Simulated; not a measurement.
# How the atoms of Mo₂C vibrate

A single layer of Mo₂C with a hexagonal cell, 2.3 Å from its lowest to its highest nuclei; a = 2.960 Å in the plane. Drawn are two of the zone-centre modes. The arrows give direction and relative size of each atom's displacement. Modes computed with PBEsol by linear response (a plane-wave cutoff of 420 eV and 18 × 18 × 1 k-points).

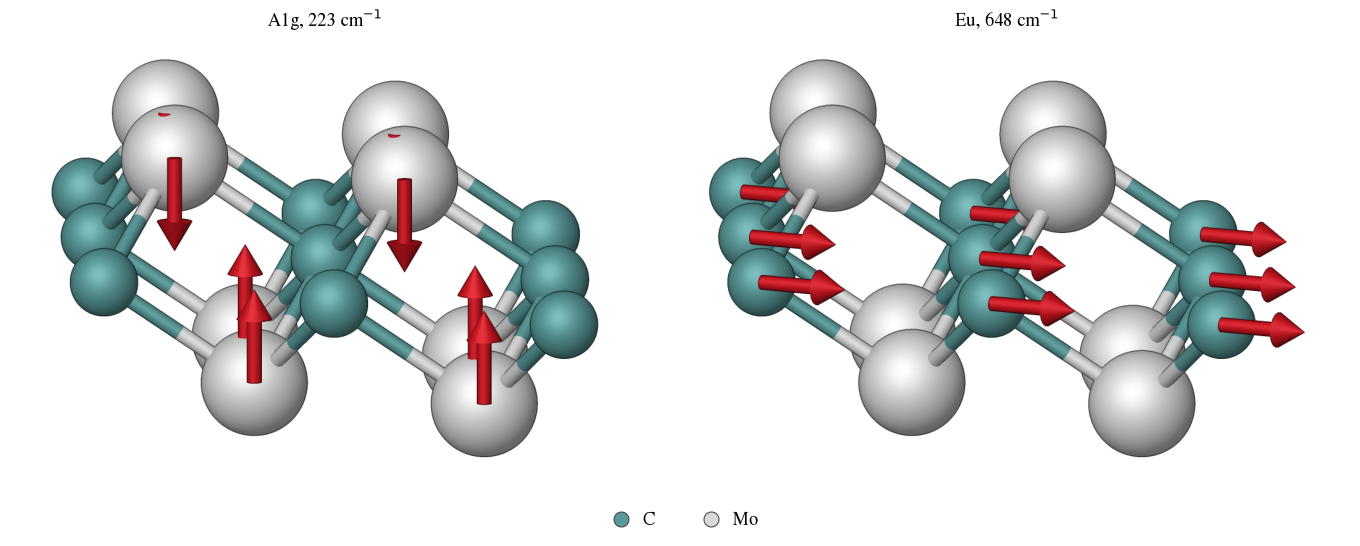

The A1g mode at 223 cm⁻¹: the C atom stays at rest and the Mo atoms move. The Eu mode at 648 cm⁻¹ is twofold, so the motion can also point elsewhere; in it C has 94 % of the kinetic energy.

The run (DFPT phonons, PBEsol, Mo2C, 3 atoms, k-mesh 18×18×1, cutoff 420 eV) took 75 s on 4 threads of Arm Neoverse V2, shared host.
